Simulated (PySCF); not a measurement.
## Single-point calculation of GaH3

The run: single-point calculation of GaH3, SMILES [GaH3]. Method and program: B2PLYP/def2-TZVPP, RKS (PySCF 2.14.0).

The geometry was optimised with PBE0-D4/def2-TZVP.

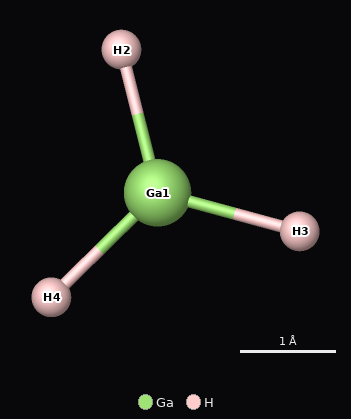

Fig. 1: The input geometry (ball-and-stick view, seen on its broad side; atoms are numbered from 1 in the order of the input). Sticks mark near contacts. Bond lengths as drawn: Ga–H 1.57 Å.

**Input file (run.py)**
```python
from pyscf import gto, dft, mp

mol = gto.Mole()
mol.atom = 'input.xyz'
mol.max_memory = 1860
mol.basis = 'def2-tzvpp'
mol.verbose = 3
mol.charge = 0
mol.build()

mf = dft.RKS(mol)
mf.xc = '0.53*HF + 0.47*B88, 0.73*LYP'
mf.conv_tol = 1e-10
mf.grids.level = 5
mf.kernel()
if not mf.converged:
    mf = mf.newton().run(mf.mo_coeff, mf.mo_occ)

pt = mp.MP2(mf, frozen=9).run()
e_final = mf.e_tot + 0.27 * pt.e_corr
print('PT2 part  %.8f' % (0.27 * pt.e_corr))
print('Final energy', e_final)
```

**File input.xyz**
```
4

Ga     0.024140    -0.000423     0.002788
H      1.241064     0.373879     0.918870
H     -0.501329    -1.477553    -0.038316
H     -0.666263     1.103992    -0.871168
```

Launch command:
```bash
OMP_NUM_THREADS=1 python run.py
```

**What the program printed**
```
converged SCF energy = -1926.16830323989
E(RMP2) = -1926.46940068613  E_corr = -0.301097446237822
E(SCS-RMP2) = -1926.46192888307  E_corr = -0.293625643180983
PT2 part  -0.08129631
Final energy -1926.249599550373
```

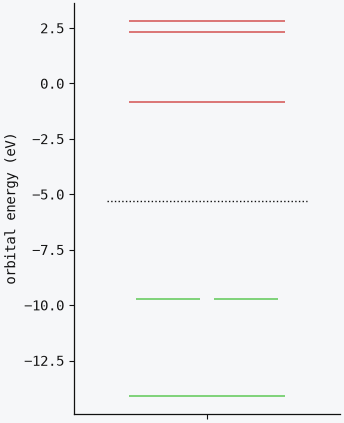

Fig. 2: Orbital energies near the frontier; the dotted line parts filled from empty levels, and levels within 0.02 eV of each other stand side by side. Highest filled −9.74 eV, lowest empty −0.84 eV, 8.90 eV apart.

**Results in brief**

| quantity | value |
| --- | --- |
| outcome | converged |
| total energy | −1926.249600 hartree |
| SCF energy | −1926.168303 hartree |
| basis functions | 90 |
| HOMO | −9.74 eV |
| LUMO | −0.84 eV |
| dipole moment | 0.00 D |
| hardware | 1 thread of Arm Neoverse V2, 24 GiB of memory available, shared host |
| wall time | 6.9 s |
| peak memory | 0.43 GiB |
